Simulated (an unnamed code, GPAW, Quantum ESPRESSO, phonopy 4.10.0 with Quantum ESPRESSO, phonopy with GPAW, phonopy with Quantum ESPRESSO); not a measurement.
# KSb3 (Pm-3m): zone-centre modes from displaced atoms

Aim: the zone-centre modes of KSb3 (Pm-3m) from the forces on displaced atoms, in more than one program.

Calculated with Quantum ESPRESSO 7.5; DFT PBEsol, scalar-relativistic, plane waves, PseudoDojo norm-conserving pseudopotentials (first level).

The structure was built from a prototype and need not be the compound's stable phase.

**1. The starting structure**

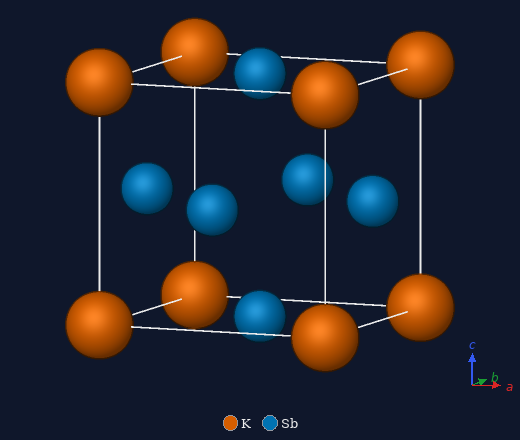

The starting structure, seen slightly off an axis (potassium orange, antimony blue). Some periodic images of atoms are drawn too.

**2. A first look**

A cheap run with smearing and empty bands tells whether the crystal has a gap, which sets the smearing width and the k meshes later on.

This step: DFT PBEsol, scalar-relativistic, plane waves, PAW; PAW set soft_1 (unnamed code).

input.yaml

```yaml
crystal:
  lattice:
    - [5.31045758, 0.0, 0.0]
    - [0.0, 5.31045758, 0.0]
    - [0.0, 0.0, 5.31045758]
  atoms:
    - { symbol: K, position: [0.0, 0.0, 0.0] }
    - { symbol: Sb, position: [0.0, 0.5, 0.5] }
    - { symbol: Sb, position: [0.5, 0.0, 0.5] }
    - { symbol: Sb, position: [0.5, 0.5, 0.0] }
kpoints:
  mp_grid: { grid: [4, 4, 4] }
hamiltonian:
  xc: pbesol
  pseudopotentials: { kind: paw, paw: { folder: soft_1 }, xc_functional: pbe }
scf:
  occupations: { method: gaussian, width: 0.1 }
output:
  forces: true
  stress: true
  eigenvalues: true
```

The run is started by

```console
> dft run input.yaml --threads 4 --pin off --max-ram 9216MiB --backend cpu --events-out ev --progress --plain --runs-dir out
```

Numbers of over 12 decimals in the logs are rounded to 6 here.

The log of the run:

```text
Engine: dft, aarch64-unknown-linux-gnu
Pseudopotentials: kind: paw
Pseudopotential: K, paw, valence charge 9, recommended cutoff 420 eV (normal), soft_1/K.paw
Pseudopotential: Sb, paw, valence charge 15, recommended cutoff 420 eV (normal), soft_1/Sb.paw
Functional definition: PBEsol
  exchange = pbesol_x
  correlation = pbesol_c
Crystal: 4 atoms, lattice volume = 149.760 Å³
Basis set: ecut = 420 eV, 2945 PW (Γ), exchange–correlation on 72×72×72 points (8 copies of the dense FFT grid, shifted against one another)
Bands: 33, of which v1, the nominal top of the filled ones, is band 27 counted from 1 (26 counted from 0)
Symmetry: 48 space group operations
Space group: Pm-3m (ITA 221), of the structure as read, at distance tolerance 5.3e-5 Å
k-points: 10 of 64
Non-local potential: K, projectors of the file, l = 0: 3, l = 1: 2, l = 2: 2
Non-local potential: Sb, projectors of the file, l = 0: 2, l = 1: 2, l = 2: 2, l = 3: 1
[...]
Σ components = -20739.529397   (vs F -20739.529397, Δ=0.00e0)
--- Forces (eV/Å), atoms counted from 1 ---
  atom   1  K     -0.00000000     0.00000000    -0.00000000
  atom   2  Sb     0.00000000    -0.00000000    -0.00000000
  atom   3  Sb     0.00000000    -0.00000000    -0.00000000
  atom   4  Sb     0.00000000     0.00000000     0.00000000
  max |Σ_I F_I| component: 4.58e-29 eV/Å
--- Stress (GPa, compression-positive) ---
       -6.929726      -0.000000       0.000000
       -0.000000      -6.929726      -0.000000
        0.000000      -0.000000      -6.929726
  P = ⅓ Tr σ = -6.9297 GPa (-69.297 kbar)
--- Band table (eV; the first three rows and the last of 10) ---
  k-point 0: bands = [... 23 lower, 3.6446, 3.6446, 6.6140, 6.6140, 6.6140, 8.3484, 8.3484, 8.3484, ... 2 higher]
  k-point 1: bands = [... 23 lower, 3.8635, 4.1372, 5.9609, 6.1272, 6.1272, 7.1418, 7.9425, 7.9425, ... 2 higher]
  k-point 2: bands = [... 23 lower, 4.1997, 5.0426, 5.4983, 5.5313, 5.5313, 5.8166, 7.7292, 7.7292, ... 2 higher]
  k-point 9: bands = [... 23 lower, 3.4967, 3.4967, 3.4967, 8.5977, 8.5977, 8.6249, 8.6249, 8.6249, ... 2 higher]
[key lines of the parts left out:]
SCF converged after 8 iterations
Free energy (F): -20739.529397 eV
Fermi energy:    5.959909 eV
```

Elapsed: 0.86 s, on 4 threads of Arm Neoverse V2, shared host; peak memory 0.41 GiB.

Worked out from the results:

```
pressure          : -6.930 GPa
volume per atom   : 37.44 Å³
gap on the k-mesh : 0 eV
```

No gap opens on this mesh, so smearing is kept; the start stands at -6.9 GPa.

**3. Relaxing the cell, Quantum ESPRESSO PBEsol**

A level has its own equilibrium cell, which is sought here; levels that aren't relaxed below take the first one's cell. Plane waves with PseudoDojo NC potentials: the basis doesn't move with the atoms and converges with the cutoff.

This step: DFT PBEsol, scalar-relativistic, plane waves, PseudoDojo norm-conserving pseudopotentials (Quantum ESPRESSO 7.5).

relax.py

```python
import os
import numpy as np
from ase.io import read, write
from ase.calculators.espresso import Espresso, EspressoProfile
from ase.constraints import FixSymmetry
from ase.optimize import BFGS
from ase.filters import FrechetCellFilter

def calculator(label):
    return Espresso(profile=EspressoProfile(command='mpirun -n 4 pw.x -nk 4', pseudo_dir=os.path.abspath('pseudo')), directory=label,
                    pseudopotentials={'K': 'K.upf', 'Sb': 'Sb.upf'}, kpts=(8, 8, 8),
                    input_data=dict(ecutwfc=84.0, ecutrho=336.0, occupations='smearing', smearing='fd', degauss=0.00735, conv_thr=1e-10,
                                    mixing_beta=0.7, electron_maxstep=200, tprnfor=True, tstress=True, disk_io='none'))

atoms = read('POSCAR')
atoms.set_constraint(FixSymmetry(atoms, symprec=1e-3))
atoms.calc = calculator('relax')
opt = BFGS(FrechetCellFilter(atoms), trajectory='relax.traj')
if not opt.run(fmax=0.002, steps=80):
    raise RuntimeError('relaxation not converged')
print('cell', atoms.cell.cellpar().round(4), 'volume per atom', round(atoms.get_volume() / len(atoms), 4))
```

POSCAR

```
K  Sb
 1.0000000000000000
     5.3104575799999996    0.0000000000000000    0.0000000000000000
     0.0000000000000000    5.3104575799999996    0.0000000000000000
     0.0000000000000000    0.0000000000000000    5.3104575799999996
 K   Sb 
   1   3
Direct
  0.0000000000000000  0.0000000000000000  0.0000000000000000
  0.0000000000000000  0.5000000000000000  0.5000000000000000
  0.5000000000000000  0.0000000000000000  0.5000000000000000
  0.5000000000000000  0.5000000000000000  0.0000000000000000
```

The run is started by

```console
> python relax.py
```

The log of the run:

```text
[clock times left out]
Step          Energy          fmax
BFGS:    0    -8226.375125        1.647633
BFGS:    1    -8226.489284        1.589351
BFGS:    2    -8227.260264        0.934275
BFGS:    3    -8227.538899        0.067381
BFGS:    4    -8227.540081        0.012865
BFGS:    5    -8227.540108        0.000151
cell [ 4.7904  4.7904  4.7904 90.     90.     90.    ] volume per atom 27.4828
```

Relaxation path:

| step | energy less that of the first step (eV) | volume (Å³) |
| --- | --- | --- |
| 1 | 0.0000 | 149.76 |
| 2 | -0.1142 | 147.14 |
| 3 | -0.8851 | 126.64 |
| 4 | -1.1638 | 109.00 |
| 5 | -1.1650 | 110.11 |
| 6 | -1.1650 | 109.93 |

| conventional cell, symmetrised | before | after | change |
| --- | --- | --- | --- |
| a (Å) | 5.310 | 4.790 | -9.8 % |
| b (Å) | 5.310 | 4.790 | -9.8 % |
| c (Å) | 5.310 | 4.790 | -9.8 % |
| volume (Å³/atom) | 37.44 | 27.48 | -26.6 % |

The relaxed structure:

```
CELL_PARAMETERS angstrom
4.79042 0.00000 0.00000
0.00000 4.79042 0.00000
0.00000 0.00000 4.79042
ATOMIC_POSITIONS crystal
K 0.00000 0.00000 0.00000
Sb 0.00000 0.50000 0.50000
Sb 0.50000 0.00000 0.50000
Sb 0.50000 0.50000 0.00000
```

Worked out from the results:

* volume per atom: 27.48 Å³

The cutoff is raised for this step, since the stress converges more slowly than the forces and a low one would shrink the cell.

**4. Displaced cells, Quantum ESPRESSO PBEsol (own cell)**

At the zone centre all cells move alike, so single atoms of the unit cell are moved, by 0.03 Å along the few directions that symmetry leaves unlike.

forces.py

```python
import os
import numpy as np
from ase.io import read, write
from ase.calculators.espresso import Espresso, EspressoProfile
from glob import glob

def calculator(label):
    return Espresso(profile=EspressoProfile(command='mpirun -n 4 pw.x -nk 4', pseudo_dir=os.path.abspath('pseudo')), directory=label,
                    pseudopotentials={'K': 'K.upf', 'Sb': 'Sb.upf'}, kpts=(8, 8, 8),
                    input_data=dict(ecutwfc=72.0, ecutrho=288.0, occupations='smearing', smearing='fd', degauss=0.00735, conv_thr=1e-10,
                                    mixing_beta=0.7, electron_maxstep=200, tprnfor=True, tstress=False, disk_io='none'))

forces = []
for name in sorted(glob('POSCAR-*')):
    atoms = read(name, format='vasp')
    atoms.calc = calculator(name.replace('POSCAR', 'disp'))
    forces.append(atoms.get_forces())
    print(name, 'energy', round(atoms.get_potential_energy(), 6), 'eV  largest force', round(float(abs(forces[-1]).max()), 5), 'eV/A', flush=True)
np.save('forces.npy', np.array(forces))
```

POSCAR

```
K  Sb
 1.0000000000000000
     4.7904187999999985    0.0000000000000000    0.0000000000000000
     0.0000000000000000    4.7904187999999985    0.0000000000000000
     0.0000000000000000    0.0000000000000000    4.7904187999999985
 K   Sb 
   1   3
Direct
  0.0000000000000000  0.0000000000000000  0.0000000000000000
  0.0000000000000000  0.5000000000000000  0.5000000000000000
  0.5000000000000000  0.0000000000000000  0.5000000000000000
  0.5000000000000000  0.5000000000000000  0.0000000000000000
```

displace.py

```python
import phonopy
from phonopy.interface.calculator import read_crystal_structure, write_supercells_with_displacements

cell, info = read_crystal_structure('POSCAR', interface_mode='vasp')
ph = phonopy.Phonopy(cell, supercell_matrix=[1, 1, 1], primitive_matrix='P')
ph.generate_displacements(distance=0.03)
write_supercells_with_displacements('vasp', ph.supercell, ph.supercells_with_displacements)
ph.save('phonopy_disp.yaml')
print(len(ph.supercells_with_displacements), 'displaced supercells of', len(ph.supercell), 'atoms')
```

The run is started by

```console
> python displace.py
> python forces.py
```

The log of the run:

```text
POSCAR-001 energy -8227.486449 eV  largest force 0.12159 eV/A
POSCAR-002 energy -8227.487664 eV  largest force 0.0505 eV/A
```

Hardware: 4 MPI ranks.

The largest force components lie between 0.051 and 0.12 eV/Å.

**5. Force constants by phonopy, Quantum ESPRESSO PBEsol (own cell)**

Forces over shifts give the constants, symmetry fills in the rest, and the drift of the forces is removed so that the acoustic modes vanish at Γ.

phonons.py

```python
import numpy as np
import phonopy

ph = phonopy.load('phonopy_disp.yaml', produce_fc=False, is_nac=False)
f = np.load('forces.npy')
ph.forces = f - f.mean(axis=1, keepdims=True)
ph.produce_force_constants()
ph.symmetrize_force_constants()
ph.run_qpoints([[0, 0, 0]])
print('THz', np.round(ph.qpoints.frequencies[0], 3))
ph.set_irreps([0, 0, 0], degeneracy_tolerance=0.05)
ph.show_irreps()
```

The run is started by

```console
> python phonons.py
```

The log of the run:

```text
THz [-0.    -0.     0.     0.959  0.959  0.959  2.2    2.2    2.2    5.459
  5.459  5.459]

-------------------------------
  Irreducible representations
-------------------------------
q-point: [0. 0. 0.]
Point group: m-3m
Point group at q-point: m-3m

Original rotation matrices:

     1         2         3         4         5         6
 --------  --------  --------  --------  --------  --------
  1  0  0  -1  0  0   0 -1  0   0  1  0  -1  0  0   1  0  0
  0  1  0   0 -1  0   1  0  0  -1  0  0   0 -1  0   0  1  0
  0  0  1   0  0 -1   0  0  1   0  0 -1   0  0  1   0  0 -1

     7         8         9        10        11        12
 --------  --------  --------  --------  --------  --------
  0  1  0   0 -1  0   1  0  0  -1  0  0   0 -1  0   0  1  0
 -1  0  0   1  0  0   0 -1  0   0  1  0  -1  0  0   1  0  0
  0  0  1   0  0 -1   0  0 -1   0  0  1   0  0 -1   0  0  1

    13        14        15        16        17        18
 --------  --------  --------  --------  --------  --------
 -1  0  0   1  0  0   0  1  0   0 -1  0   0  0  1   0  0 -1
  0  1  0   0 -1  0   1  0  0  -1  0  0   1  0  0  -1  0  0
  0  0 -1   0  0  1   0  0 -1   0  0  1   0  1  0   0 -1  0

    19        20        21        22        23        24
 --------  --------  --------  --------  --------  --------
  0  0  1   0  0 -1   0  0  1   0  0 -1   0  0  1   0  0 -1
  0 -1  0   0  1  0  -1  0  0   1  0  0   0  1  0   0 -1  0
  1  0  0  -1  0  0   0 -1  0   0  1  0  -1  0  0   1  0  0

    25        26        27        28        29        30
 --------  --------  --------  --------  --------  --------
  0  0 -1   0  0  1   0  0 -1   0  0  1   0  0 -1   0  0  1
  1  0  0  -1  0  0   0 -1  0   0  1  0  -1  0  0   1  0  0
  0 -1  0   0  1  0  -1  0  0   1  0  0   0  1  0   0 -1  0

    31        32        33        34        35        36
 --------  --------  --------  --------  --------  --------
  0  0 -1   0  0  1   0  1  0   0 -1  0   1  0  0  -1  0  0
[...]
37        38        39        40        41        42
 --------  --------  --------  --------  --------  --------
[...]
43        44        45        46        47        48
 --------  --------  --------  --------  --------  --------
[...]
Transformation matrix:

 1.000  0.000  0.000
 0.000  1.000  0.000
 0.000  0.000  1.000

Rotation matrices after transformation matrix:

     E         i        C4        S4       C4^2       sgh
 --------  --------  --------  --------  --------  --------
[...]
C4        S4       C4^2       sgh       C2        sgd
 --------  --------  --------  --------  --------  --------
[...]
C4^2       sgh       C2        sgd       C3        S6
 --------  --------  --------  --------  --------  --------
[...]
C2        sgd       C3        S6        C4        S4
 --------  --------  --------  --------  --------  --------
[...]
C3        S6        C2        sgd       C3        S6
 --------  --------  --------  --------  --------  --------
[...]
C4        S4        C3        S6        C4        S4
 --------  --------  --------  --------  --------  --------
[...]
0  1  0   0 -1  0   0  0  1   0  0 -1   0  0  1   0  0 -1
  1  0  0  -1  0  0   1  0  0  -1  0  0   0 -1  0   0  1  0

    C3        S6        C2        sgd       C3        S6
 --------  --------  --------  --------  --------  --------
  0 -1  0   0  1  0  -1  0  0   1  0  0   0 -1  0   0  1  0
  0  0  1   0  0 -1   0  0  1   0  0 -1   0  0 -1   0  0  1
 -1  0  0   1  0  0   0  1  0   0 -1  0   1  0  0  -1  0  0

    C2        sgd       C3        S6        C4        S4
 --------  --------  --------  --------  --------  --------
 -1  0  0   1  0  0   0  1  0   0 -1  0   1  0  0  -1  0  0
  0  0 -1   0  0  1   0  0 -1   0  0  1   0  0 -1   0  0  1
  0 -1  0   0  1  0  -1  0  0   1  0  0   0  1  0   0 -1  0

Character table:

  1 (  -0.000): T1u
    ( 3,   0.0) ( 3, 180.0) ( 1,   0.0) ( 1, 180.0) ( 1, 180.0) ( 1,   0.0)
    ( 1,   0.0) ( 1, 180.0) ( 1, 180.0) ( 1,   0.0) ( 1, 180.0) ( 1,   0.0)
    ( 1, 180.0) ( 1,   0.0) ( 1, 180.0) ( 1,   0.0) ( 0,   0.0) ( 0,   0.0)
    ( 1, 180.0) ( 1,   0.0) ( 0,   0.0) ( 0,   0.0) ( 1,   0.0) ( 1, 180.0)
    ( 0,   0.0) ( 0,   0.0) ( 1, 180.0) ( 1,   0.0) ( 0,   0.0) ( 0,   0.0)
    ( 1,   0.0) ( 1, 180.0) ( 0,   0.0) ( 0,   0.0) ( 1,   0.0) ( 1, 180.0)
    ( 0,   0.0) ( 0,   0.0) ( 1, 180.0) ( 1,   0.0) ( 0,   0.0) ( 0,   0.0)
    ( 1, 180.0) ( 1,   0.0) ( 0,   0.0) ( 0,   0.0) ( 1,   0.0) ( 1, 180.0)

  4 (   0.959): T1u
    ( 3,   0.0) ( 3, 180.0) ( 1,   0.0) ( 1, 180.0) ( 1, 180.0) ( 1,   0.0)
    ( 1,   0.0) ( 1, 180.0) ( 1, 180.0) ( 1,   0.0) ( 1, 180.0) ( 1,   0.0)
    ( 1, 180.0) ( 1,   0.0) ( 1, 180.0) ( 1,   0.0) ( 0,   0.0) ( 0,   0.0)
    ( 1, 180.0) ( 1,   0.0) ( 0,   0.0) ( 0,   0.0) ( 1,   0.0) ( 1, 180.0)
    ( 0,   0.0) ( 0,   0.0) ( 1, 180.0) ( 1,   0.0) ( 0,   0.0) ( 0,   0.0)
    ( 1,   0.0) ( 1, 180.0) ( 0,   0.0) ( 0,   0.0) ( 1,   0.0) ( 1, 180.0)
    ( 0,   0.0) ( 0,   0.0) ( 1, 180.0) ( 1,   0.0) ( 0,   0.0) ( 0,   0.0)
    ( 1, 180.0) ( 1,   0.0) ( 0,   0.0) ( 0,   0.0) ( 1,   0.0) ( 1, 180.0)

  7 (   2.200): T2u
[...]
10 (   5.459): T1u
    ( 3,   0.0) ( 3, 180.0) ( 1,   0.0) ( 1, 180.0) ( 1, 180.0) ( 1,   0.0)
    ( 1,   0.0) ( 1, 180.0) ( 1, 180.0) ( 1,   0.0) ( 1, 180.0) ( 1,   0.0)
    ( 1, 180.0) ( 1,   0.0) ( 1, 180.0) ( 1,   0.0) ( 0,   0.0) ( 0,   0.0)
    ( 1, 180.0) ( 1,   0.0) ( 0,   0.0) ( 0,   0.0) ( 1,   0.0) ( 1, 180.0)
    ( 0,   0.0) ( 0,   0.0) ( 1, 180.0) ( 1,   0.0) ( 0,   0.0) ( 0,   0.0)
    ( 1,   0.0) ( 1, 180.0) ( 0,   0.0) ( 0,   0.0) ( 1,   0.0) ( 1, 180.0)
    ( 0,   0.0) ( 0,   0.0) ( 1, 180.0) ( 1,   0.0) ( 0,   0.0) ( 0,   0.0)
    ( 1, 180.0) ( 1,   0.0) ( 0,   0.0) ( 0,   0.0) ( 1,   0.0) ( 1, 180.0)
```

Worked out from the results:

```
highest optical zone-centre mode (no LO-TO term) : 182.1 cm⁻¹
lowest optical zone-centre mode                  : 31.97 cm⁻¹
```

No LO-TO term; unit eigenvectors of the mass-weighted matrix. The modes at Γ (shares of kinetic energy by element, %):

| mode | frequency (cm⁻¹) | symmetry | K % | Sb % |
| --- | --- | --- | --- | --- |
| 1 | 0.0 | T1u | 10 | 90 |
| 2 | 0.0 | T1u | 10 | 90 |
| 3 | 0.0 | T1u | 10 | 90 |
| 4 | 32.0 | T1u | 5 | 95 |
| 5 | 32.0 | T1u | 5 | 95 |
| 6 | 32.0 | T1u | 5 | 95 |
| 7 | 73.4 | T2u | 0 | 100 |
| 8 | 73.4 | T2u | 0 | 100 |
| 9 | 73.4 | T2u | 0 | 100 |
| 10 | 182.1 | T1u | 85 | 15 |
| 11 | 182.1 | T1u | 85 | 15 |
| 12 | 182.1 | T1u | 85 | 15 |

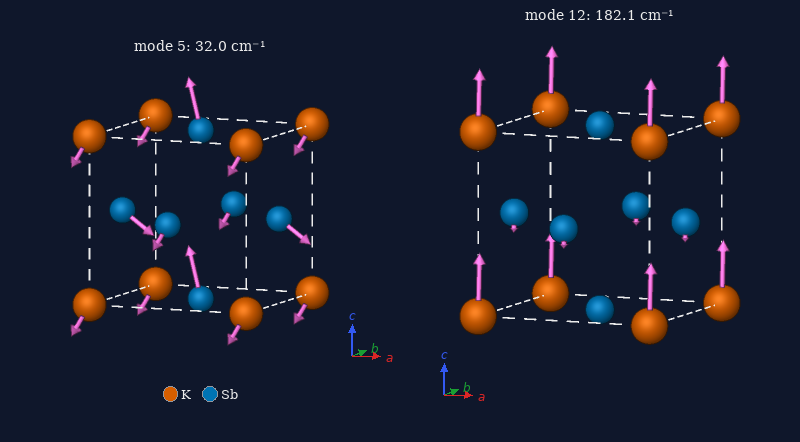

Displacement patterns of modes 5 and 12 at Γ; arrows are exaggerated. Some periodic images of atoms are drawn too.

The lowest optical mode at Γ lies at 32 cm⁻¹.

**6. Forces on displaced atoms, GPAW LDA**

Plane waves don't move with the atoms and converge with the cutoff; the PAW setups add fixed atomic parts.

This step: DFT LDA, scalar-relativistic, plane waves, GPAW PAW setups (GPAW 26.7.0).

forces.py

```python
import os
import numpy as np
from ase.io import read, write
from gpaw import GPAW, PW, FermiDirac
from glob import glob
from ase.parallel import parprint, world

def calculator(label):
    return GPAW(mode=PW(500), xc='LDA', kpts={'size': (10, 10, 10), 'gamma': True}, occupations=FermiDirac(0.1),
                convergence={'forces': 1e-4, 'density': 1e-7}, maxiter=200, txt=label + '.txt')

forces = []
for name in sorted(glob('POSCAR-*')):
    atoms = read(name, format='vasp')
    atoms.calc = calculator(name.replace('POSCAR', 'disp'))
    forces.append(atoms.get_forces())
    parprint(name, 'energy', round(atoms.get_potential_energy(), 6), 'eV  largest force', round(float(abs(forces[-1]).max()), 5), 'eV/A', flush=True)
if world.rank == 0:
    np.save('forces.npy', np.array(forces))
```

POSCAR is that of step 4.

displace.py is that of step 4.

The run is started by

```console
> python displace.py
> mpirun -n 4 gpaw python forces.py
```

The log of the run:

```text
POSCAR-001 energy -17.026176 eV  largest force 0.11361 eV/A
POSCAR-002 energy -17.027464 eV  largest force 0.04239 eV/A
```

Hardware: 4 MPI ranks.

Numbers from this step:

```yaml
net_force_left_over_by_displaced_cell: 3.00e-5, 4.00e-5 eV/Å
```

The largest force components lie between 0.042 and 0.11 eV/Å.

[end of part 1 of 2]

[Host names and launcher messages were left out of these logs when they were recorded.]

[Logs are printed without paths, hosts, clocks, repeated set-up lines and the standing remarks that a program may print on its own settings, such as how far it seeks lower states.]

[Hosts, paths, dates, database ids (printed as entryN), source tags and the programs' standing remarks are cut or masked in the printed files.]
